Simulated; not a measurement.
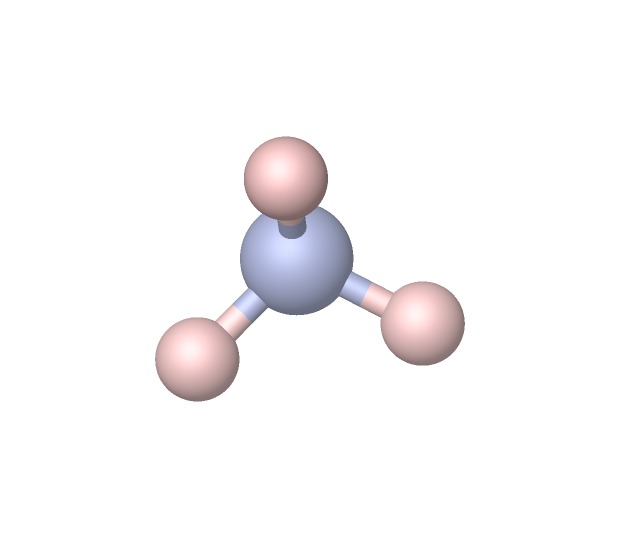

Rendered structure (ball-and-stick style). Every bond is drawn as one stick, whatever its order. Colours: hydrogen pink, nitrogen light blue.

The geometry was computed by an optimisation with PBE0-D4/def2-TZVP.

### Which formula does it have?

NH3, 4 atoms: 1 nitrogen and 3 hydrogen.

### How many bonds of each kind are drawn?

3 N–H. Sticks follow a distance rule.

### Give the symmetry (Schoenflies symbol).

C3v.

### How many sets of symmetry-equivalent atoms are there?

2: 3 H, 1 N.

Time and hardware: the PBE0-D4/def2-TZVP relaxation behind this (4 atoms in its input) needed 0.45 s (wall time) on 8 threads of Arm Neoverse V2. The host was shared with other jobs. The program was a development build.
